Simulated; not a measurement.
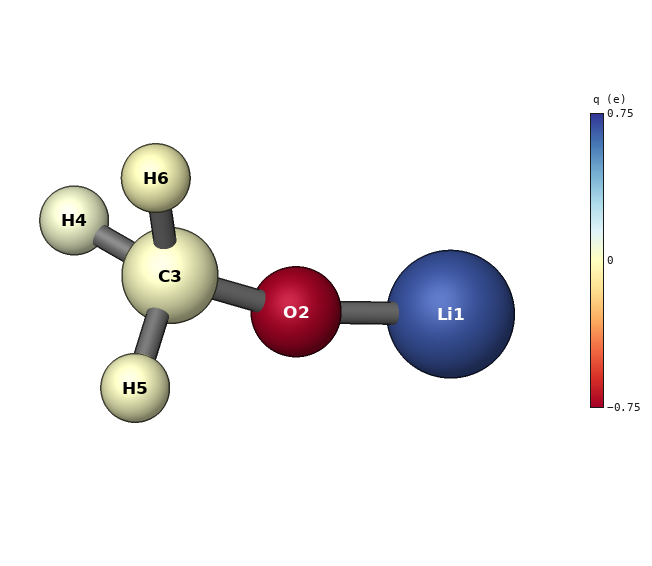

Atoms are coloured by their Mulliken charges. Geometry: atoms displaced at random (about 0.1 Å) from a stationary point of GFN2-xTB. Properties computed with RKS PBE0-D4/def2-TZVPP.

Give the Mulliken charges atom by atom.

```tsv
atom	value (e)
Li1	0.67
O2	−0.73
C3	0.02
H4	0.04
H5	0.01
H6	−0.01
```

Mulliken values depend strongly on the basis set and can even reverse the polarity of a bond.

Timing: the PBE0-D4/def2-TZVPP run behind this (6 atoms in its input) needed 0.65 s of wall time on 4 threads (processor not recorded). The program was a development build.
